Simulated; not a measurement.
# Layer-resolved density of states of 1T-MnCl₂ monolayer

The density of states of 1T-MnCl₂ monolayer, projected onto the atoms of each layer (PBE-D4, 18 × 18 k-points in the plane). Symbols along the top name the layers, the dashed line is the valence edge. The brightest or darkest 1 % of values share one colour.

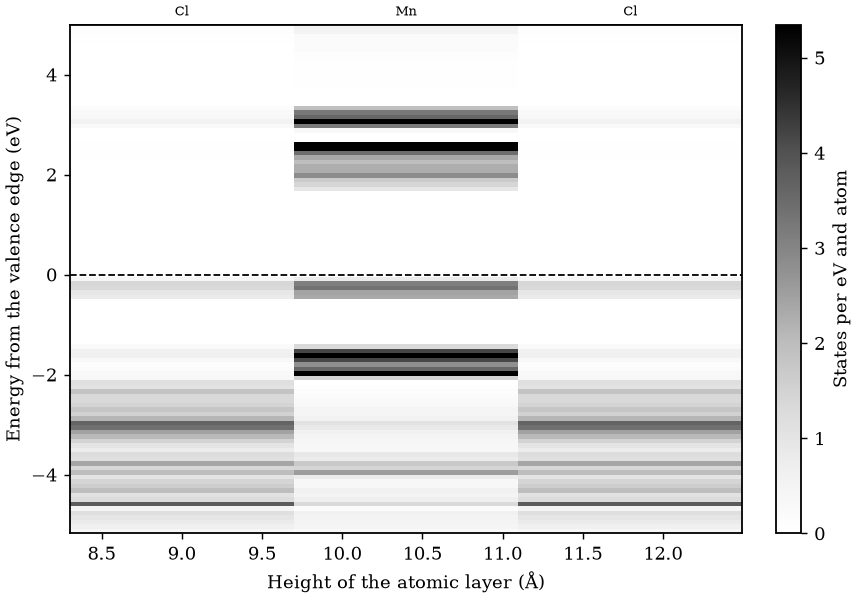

On this mesh of k-points the gap is 1.70 eV, and no layer has states in it. In the top 1 eV of the valence band the Mn layer at 10.4 Å has the most states per atom (1.02 per eV), in the lowest 1 eV of the conduction band the Mn layer at 10.4 Å (2.62). Only some of the empty bands were computed, so the map stops below the last of them and may lack states near its top. The sheet is a model: the run doesn't tell whether it can be made.

Cost of the run (SCF, bands and DOS, PBE-D4, spin-polarised, MnCl2, 3 atoms, k-mesh 18×18×1, cutoff 420 eV): 83 s of wall time on 2 threads of Arm Neoverse N1, shared host.
